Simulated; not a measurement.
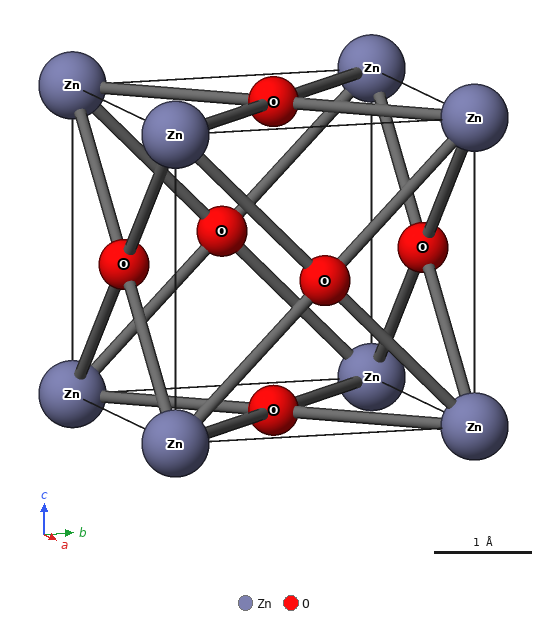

Fig. 1: The structure as given in the input (ball-and-stick view of the cell of the calculation, seen slightly off an axis).

# Single-point calculation of ZnO3 (part 1 of 3)

The run: single-point calculation of ZnO3 (P4/mmm, 4 atoms in the cell). Method and program: DFT PBE, scalar-relativistic, plane waves, PAW, spin-polarised.

The structure was made by swapping elements on the sites of another compound; it need not be a known phase. It belongs to a series of runs on one base structure; here: Cu3Pd type (P4/mmm, No. 123). Figures and captions count atoms from 1; the log counts them from 0 in places.

The input:
```yaml
crystal:
  lattice:
    - [3.2854131615, 0.0, 0.0]
    - [0.0, 3.2854131615, 0.0]
    - [0.0, 0.0, 3.2516436997]
  atoms:
    - { symbol: Zn, position: [0.0, 0.0, 0.0] }
    - { symbol: O, position: [0.0, 0.5, 0.5], spin: 1.0 }
    - { symbol: O, position: [0.5, 0.0, 0.5], spin: 1.0 }
    - { symbol: O, position: [0.5, 0.5, 0.0], spin: 1.0 }
basis:
  ecutwfc: 420
kpoints:
  mp_grid: { grid: [6, 6, 6] }
hamiltonian:
  xc: pbe
scf:
  occupations: { method: gaussian, width: 0.1 }
  lower_state_search: "off"
output:
  forces: true
  stress: true
  eigenvalues: true
  populations: true
magnetization:
  spin_polarized: true
```

Hardware: 1 thread of Arm Neoverse V2, 128 GiB of memory available, shared host.

Run as:
```bash
dft run input.yaml --threads 1 --pin off --max-ram 2560MiB --backend cpu --events-out ev --progress --plain --runs-dir out
```

Output:
```
Engine: dft, aarch64-unknown-linux-gnu
Pseudopotentials: kind: paw
Pseudopotential: Zn, paw, valence charge 12, recommended cutoff 420 eV (normal), Zn.paw
Pseudopotential: O, paw, valence charge 6, recommended cutoff 420 eV (normal), O.paw
Functional definition: PBE
  parameter kappa = 0.804
  parameter beta = 0.06672455060314922
  exchange = pbe_x(kappa = kappa, mu = beta*pi^2/3)
  correlation = pbe_c(beta = beta)
Crystal: 4 atoms, lattice volume = 35.098 Å³
Basis set: ecut = 420 eV, 723 PW (Γ), exchange–correlation on 48×48×48 points (8 copies of the dense FFT grid, shifted against one another)
Bands: 21, of which v1, the nominal top of the filled ones, is band 15 counted from 1 (14 counted from 0)
Symmetry: 16 space group operations
Space group: P4/mmm (ITA 123), of the structure as read, at distance tolerance 3.3e-5 Å
Magnetic group: BNS 123.339 (UNI 999), of the structure as read, at distance tolerance 3.3e-5 Å
k-points: 40 of 216
Non-local potential: Zn, projectors of the file, l = 0: 2, l = 1: 2, l = 2: 3, l = 3: 1
Non-local potential: O, projectors of the file, l = 0: 2, l = 1: 2, l = 2: 1
PAW form: soft (Blöchl's): semilocal exchange-correlation on the pseudo side does not see the compensation charge
PAW one-centre angular grid: Zn, 590 points (default); XC on 64 Gauss nodes
PAW one-centre angular grid: O, 110 points (default); XC on 64 Gauss nodes
Initial density: superposition of atomic densities (chi_scale 0.1, normalization cell, long waves kept (reshape's long-wave potential 0.02 eV rms))
Starting moments: Σ|m| = 3 μB on 3 of 4 sites
Initial wavefunctions: pseudopotential atomic-orbital guess
Functional: x = pbe(κ = 0.804, μ = 0.2195149727645171), c = pbe(β = 0.06672455060314922)
```

Cost: the PBE single point behind this (4 atoms in its input) took 26 s (wall time) on one thread of Arm Neoverse V2. The machine was shared, so the time is rough. The program was a development build.
